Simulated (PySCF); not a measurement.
# C3H8S: NMR shielding calculation

- system: C3H8S (1-propanethiol), SMILES CCCS
- method: GIAO HSE06/3-21G NMR shielding, non-relativistic, gas phase (PySCF 2.14.0)

The geometry comes from this level: GFN2-xTB. It belongs to a series of runs on one base structure; here: HSE06/3-21G; grid level 3. Figures and captions count atoms from 1; the log counts them from 0 in places.

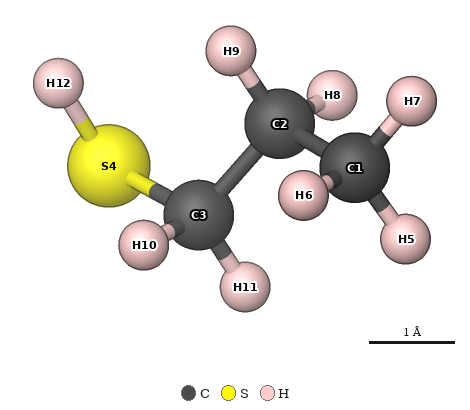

**Figure 1.** The input geometry (ball-and-stick view, seen at a tilt; atoms are numbered from 1 in the order of the input).

The input
```
{"job": {"kind": "nmr", "xc": "HSE06", "basis": "3-21G", "pop": true, "grid": 3}, "charge": 0, "multiplicity": 1}
C     -1.566486    -0.177860    -0.019578
C     -0.089626    -0.543743     0.069791
C      0.791323     0.637959    -0.301112
S      2.570097     0.227043    -0.229023
H     -1.826707     0.124050    -1.031460
H     -1.798114     0.644799     0.653616
H     -2.182438    -1.030393     0.255166
H      0.127395    -1.376885    -0.601909
H      0.145077    -0.865777     1.087779
H      0.616999     1.490799     0.355704
H      0.619857     0.944982    -1.332618
H      2.593822    -0.075661     1.067616
```

The first line tells a small driver script what to run in PySCF; the rest is the geometry in Å.

Run on 1 CPU thread, shared host.

Command:
```bash
OMP_NUM_THREADS=1 python <driver script> task.json out
```

Output
```
coarse grid: 9848 points
cycle   1  E = -514.4015313444  dE = -1.240e-01  |g| = 2.948e-01  |ddm| = 3.037e+00
cycle   2  E = -514.4033927508  dE = -1.861e-03  |g| = 2.979e-01  |ddm| = 8.120e-01
cycle   3  E = -514.4280830631  dE = -2.469e-02  |g| = 1.936e-02  |ddm| = 3.785e-01
cycle   4  E = -514.4281499549  dE = -6.689e-05  |g| = 1.296e-02  |ddm| = 5.458e-02
cycle   5  E = -514.4281992187  dE = -4.926e-05  |g| = 1.608e-03  |ddm| = 1.972e-02
cycle   6  E = -514.4281997175  dE = -4.987e-07  |g| = 7.875e-04  |ddm| = 2.400e-03
final grid: 139704 points
cycle   7  E = -514.4395426946  dE = -1.705e-05  |g| = 3.917e-03  |ddm| = 1.617e-02
cycle   8  E = -514.4395412002  dE =  1.494e-06  |g| = 4.578e-03  |ddm| = 9.132e-03
cycle   9  E = -514.4395466391  dE = -5.439e-06  |g| = 2.437e-04  |ddm| = 5.566e-03
cycle  10  E = -514.4395466566  dE = -1.747e-08  |g| = 1.037e-04  |ddm| = 5.559e-04
cycle  11  E = -514.4395466593  dE = -2.668e-09  |g| = 1.458e-05  |ddm| = 1.071e-04
cycle  12  E = -514.4395466593  dE = -6.310e-11  |g| = 3.780e-06  |ddm| = 2.702e-05
```

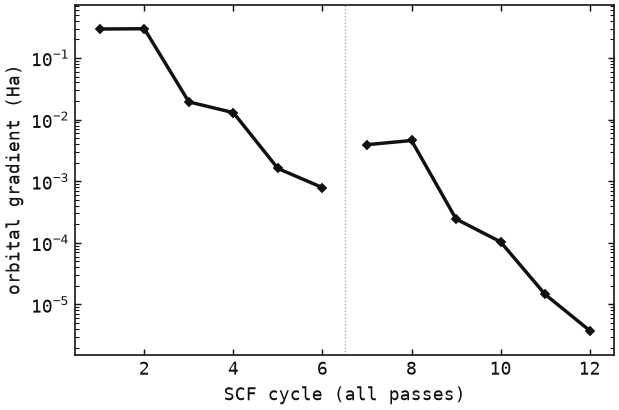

**Figure 2.** Convergence of the self-consistent field: orbital gradient against the SCF cycle. The dotted line marks the change from a coarse to the final integration grid. The first 6 cycles use a coarse grid, the final grid takes over at cycle 7, and the field converges after 12 cycles in all.

```
converged SCF energy = -514.4395466593

GIAO shielding tensors (ppm)
atom      isotropic    diamagn.    paramagn.     s11        s22        s33       span
  0 C      192.681     245.435     -52.755    182.278    186.884    208.881     26.604
  1 C      178.490     241.302     -62.811    159.705    175.330    200.435     40.730
  2 C      179.982     246.497     -66.515    158.410    181.138    200.398     41.988
  3 S      661.063    1048.330    -387.267    551.299    609.549    822.341    271.042
  4 H       32.095      29.969       2.126     27.718     30.322     38.245     10.527
  5 H       32.132      29.887       2.246     27.849     30.456     38.092     10.242
  6 H       31.878      30.154       1.723     26.973     29.146     39.513     12.540
  7 H       31.226      30.444       0.782     26.260     31.542     35.875      9.615
  8 H       31.862      31.012       0.850     26.497     32.746     36.342      9.845
  9 H       30.632      30.563       0.069     24.090     31.371     36.436     12.345
 10 H       31.157      30.325       0.832     25.360     31.035     37.076     11.717
 11 H       32.349      30.140       2.209     24.938     31.580     40.529     15.591
```

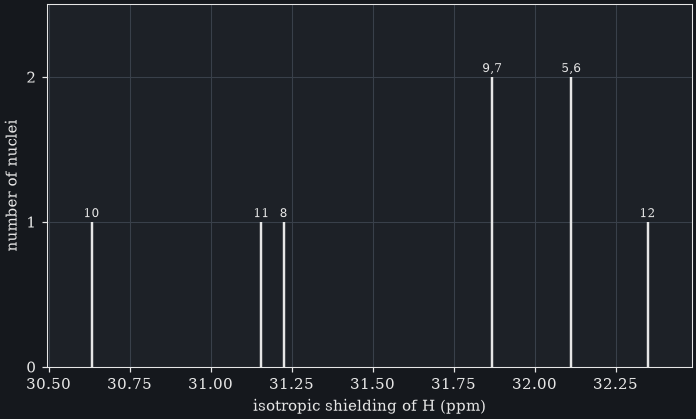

**Figure 3.** Isotropic shieldings of the hydrogen nuclei in this fixed geometry, labelled by atom number; shielding grows to the right, so chemical shift grows to the left. The least shielded is H10 (30.6 ppm), the most shielded H12 (32.3 ppm).

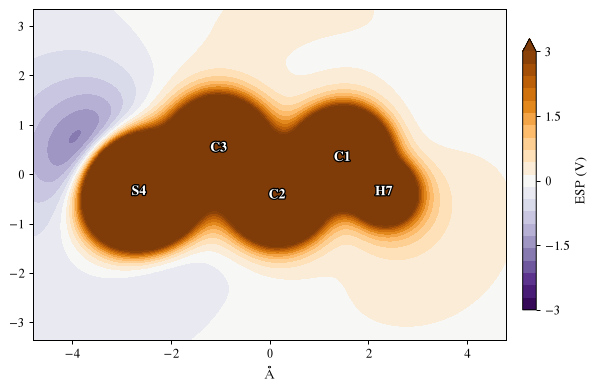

**Figure 4.** Electrostatic potential on the plane of atoms C1, C2 and C3.

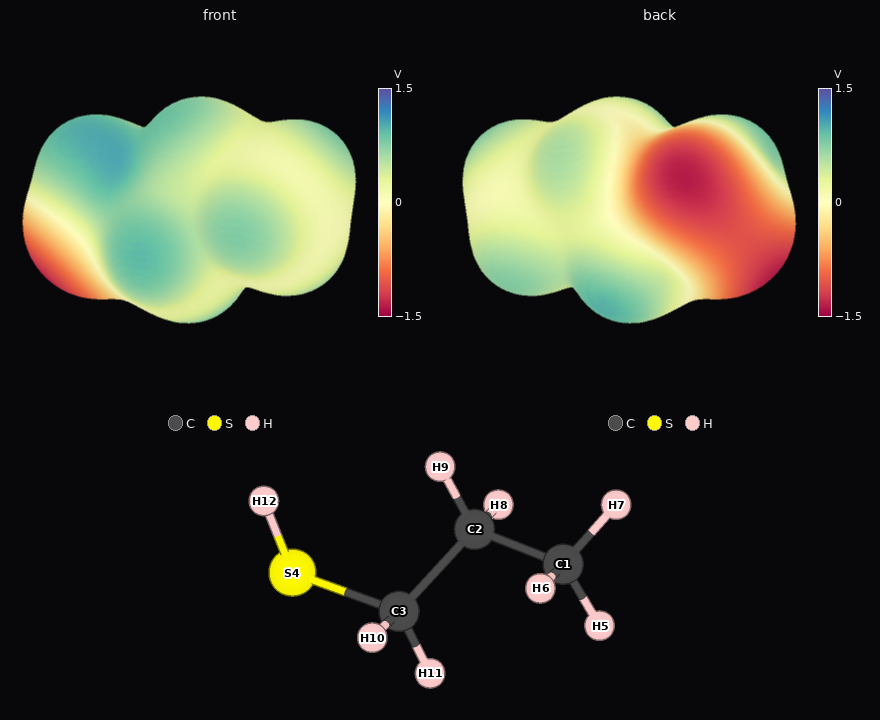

**Figure 5.** The molecular electrostatic potential painted on the density surface at 0.002 e/bohr³, seen at a tilt and from behind; red is negative and blue positive. The bare structure is drawn below in the same view. A positive charge is drawn to the negative regions and a negative charge to the positive ones. Its dipole moment is 2.22 D.

Key numbers

- outcome: converged
- total energy: −514.439547 hartree
- HOMO: −6.28 eV
- LUMO: 1.12 eV
- dipole moment: 2.22 D
- isotropic shielding, C: 178.5 to 192.7 ppm
- isotropic shielding, S: 661.1 ppm
- isotropic shielding, H: 30.6 to 32.3 ppm
- wall time: 7.9 s
- peak memory: 0.41 GiB

Remarks

Settings chosen away from the usual ones: HSE06/3-21G; grid level 3.

Hardware used: one thread of Arm Neoverse V2. The machine was shared with other jobs.
